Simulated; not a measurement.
This input was run:

```
crystal:
  lattice:
    - [4.3857226083, 0.0, 0.0]
    - [-2.1928613042, 3.7981471928, 0.0]
    - [0.0, 0.0, 21.672061]
  atoms:
    - { symbol: Al, position: [0.0, 0.0, 0.166862] }
    - { symbol: Al, position: [0.0, 0.0, 0.833112] }
    - { symbol: Al, position: [0.6666666667, 0.3333333333, 4.7e-05] }
    - { symbol: Al, position: [0.6666666667, 0.3333333333, 0.333613] }
    - { symbol: Ga, position: [0.0, 0.0, 0.500528] }
    - { symbol: Ga, position: [0.6666666667, 0.3333333333, 0.666759] }
    - { symbol: Sb, position: [0.0, 0.0, 0.291633] }
    - { symbol: Sb, position: [0.0, 0.0, 0.62501] }
    - { symbol: Sb, position: [0.0, 0.0, 0.957979] }
    - { symbol: Sb, position: [0.6666666667, 0.3333333333, 0.124818] }
    - { symbol: Sb, position: [0.6666666667, 0.3333333333, 0.458498] }
    - { symbol: Sb, position: [0.6666666667, 0.3333333333, 0.791341] }
basis:
  ecutwfc: 420
kpoints:
  mp_grid: { grid: [12, 12, 2] }
  band_path:
    path:
      - [[0.0, 0.0, 0.0], [0.5, 0.0, 0.0], [0.33333333, 0.33333333, 0.0], [0.0, 0.0, 0.0], [0.0, 0.0, 0.5], [0.5, 0.0, 0.5], [0.33333333, 0.33333333, 0.5], [0.0, 0.0, 0.5]]
      - [[0.5, 0.0, 0.5], [0.5, 0.0, 0.0]]
      - [[0.33333333, 0.33333333, 0.5], [0.33333333, 0.33333333, 0.0]]
    npoints: 10
hamiltonian:
  xc: pbe
scf:
  occupations: { method: gaussian, width: 0.02 }
  n_extra_bands: 30
output:
  forces: true
  stress: true
  eigenvalues: true
  populations: true
  dos: { projected: true, de: 0.02, nscf_kmesh: { grid: [18, 18, 3] } }
  bader: false
  write_density: true
  write_potential: true
  elf: true
  volumetric_format: npy
```

Command:
```bash
dft run input.yaml --threads 4 --pin off --max-ram 8192MiB --backend cpu --events-out ev --progress --plain --runs-dir out
```

What will the density of states look like?

There is a gap; over the k points computed it is 0.40 eV. By projected weight, the top eV of the valence band is Sb 5p (75 %) and Al 3p (15 %); the bottom eV of the conduction band is Sb 5p (25 %), Al 3p (20 %), Ga 4s (15 %) and Sb 5s (15 %).

The structure is an invented one, so it need not be a known or stable phase. Spin-orbit coupling is left out, which matters for Sb.

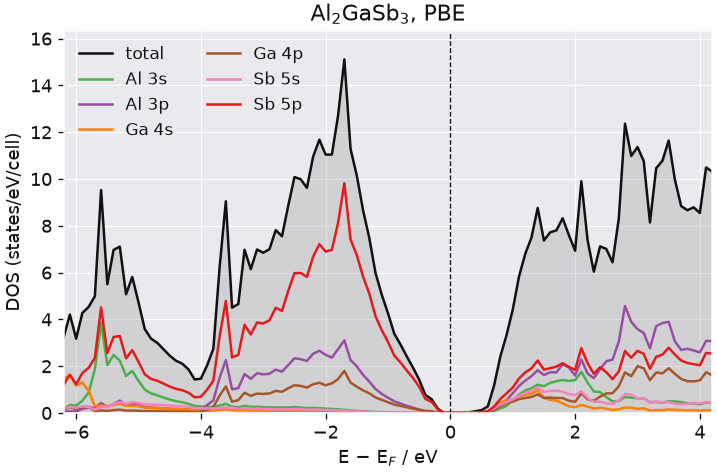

Density of states. Energies are counted from the Fermi level. The partial curves are projected on Löwdin-orthogonalised atomic shells.

Run time: the PBE single point behind this (12 atoms in its input) took 2.3 min of wall time on 4 threads of Intel Xeon 6975P-C (Granite Rapids), with a peak memory of 2.7 GiB. The host was shared, and the program was a development build.
